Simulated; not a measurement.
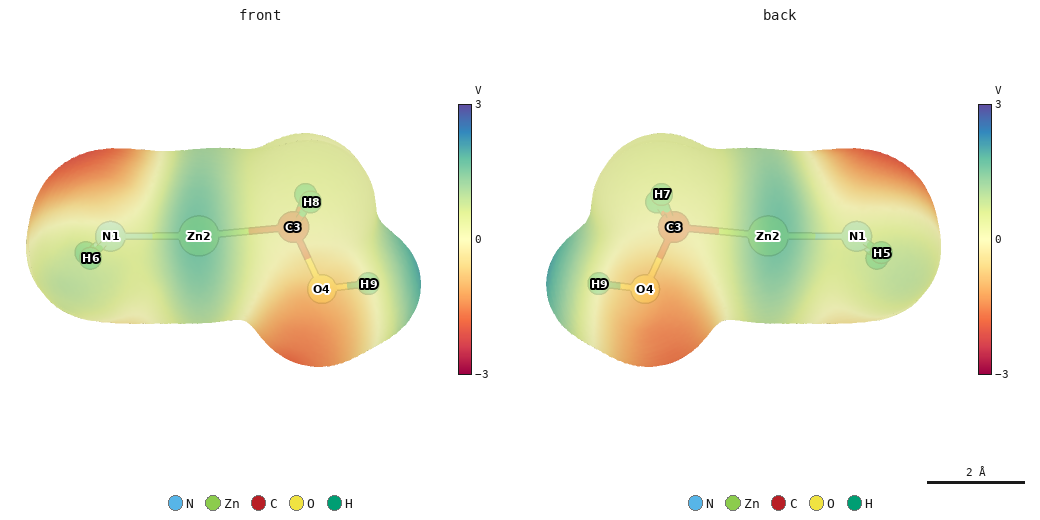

Figure 1: CH$_{5}$NOZn (SMILES [NH2][Zn][CH2]O). The electrostatic potential painted on the density surface at 0.002 e/bohr³, seen from the front and from behind; the colour scale runs from red (negative) to blue (positive).

The calculation used RKS B3LYP/def2-SVP.

```yaml
atoms:
  - { symbol: N, position_ang: [-0.8839, 2.2696, 0.5781] }
  - { symbol: Zn, position_ang: [-0.2044, 0.5907, 0.2854] }
  - { symbol: C, position_ang: [0.6788, -1.1471, 0.0283] }
  - { symbol: O, position_ang: [-0.2567, -2.0847, -0.4948] }
  - { symbol: H, position_ang: [-1.2139, 2.7846, -0.2383] }
  - { symbol: H, position_ang: [-1.6063, 2.3595, 1.2927] }
  - { symbol: H, position_ang: [1.5498, -1.0092, -0.6478] }
  - { symbol: H, position_ang: [1.1009, -1.4808, 1.0005] }
  - { symbol: H, position_ang: [0.1976, -2.9298, -0.6138] }
```

### Describe the electrostatic potential map.

The most negative region (about −2.0 V, or −46 kcal/mol for a unit charge) lies over N1, the most positive (about +1.9 V, or +44 kcal/mol for a unit charge) over H9. N1 is a likely acceptor of a hydrogen bond.

Time and hardware: the B3LYP/def2-SVP relaxation behind this (9 atoms in its input) took 1.8 min of wall time on 2 threads of Arm Neoverse V1, with a peak memory of 0.21 GiB. Command: `dft run input.yaml --threads 2 --pin off --max-ram 3072MiB --backend cpu --events-out ev --progress --plain --runs-dir out`. The host was shared with other jobs. The program was a development build.
